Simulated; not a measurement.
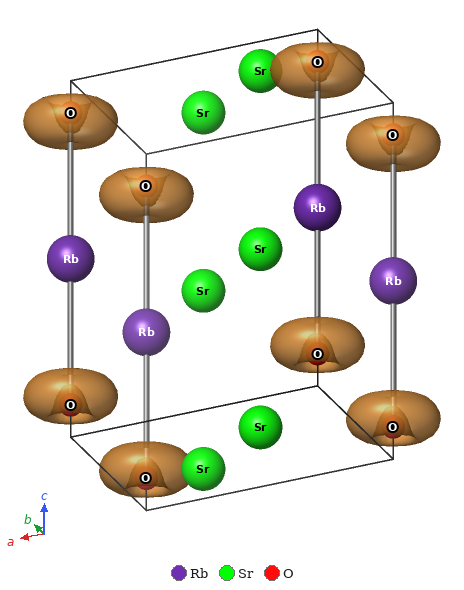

Figure. RbSr₄O₂. Isosurface of the electron localisation function at 0.75 (orange), seen at an oblique angle. Core shells and regions of very low density are left out. Sticks mark near contacts.

Space group P6/mmm; a structure generated by program, which may or may not match a known phase; computed without spin polarisation.

Theory: DFT PBE, scalar-relativistic, plane waves, PAW.

```
CELL_PARAMETERS angstrom
6.94506 0.00000 0.00000
-3.47253 6.01460 0.00000
0.00000 0.00000 7.52560
ATOMIC_POSITIONS crystal
Rb 0.00000 0.00000 0.50000
Sr 0.33333 0.66667 0.00000
Sr 0.66667 0.33333 0.00000
Sr 0.33333 0.66667 0.50000
Sr 0.66667 0.33333 0.50000
O 0.00000 0.00000 0.90947
O 0.00000 0.00000 0.09053
```

**What do the ELF domains correspond to?**

The ELF exceeds this value in two regions wrapped around O (the valence shell of each), counted in one cell of 7 atoms. Regions shared between cells count once.

Values along some short contacts:
O–O (1.36 Å): the ELF peaks at about 0.75 between the atoms. Rb–O (3.08 Å): the ELF is about 0 at the midpoint: no localised pair shows between them.

The PBE cell relaxation behind this (7 atoms in its input) took 2.3 min of wall time on one thread of Intel Xeon at 2.7 GHz, with a peak memory of 0.66 GiB. Command: `dft run input.yaml --threads 1 --pin off --max-ram 2560MiB --backend cpu --events-out ev --progress --plain --runs-dir out`. The host was shared with other jobs. The program was a development build.
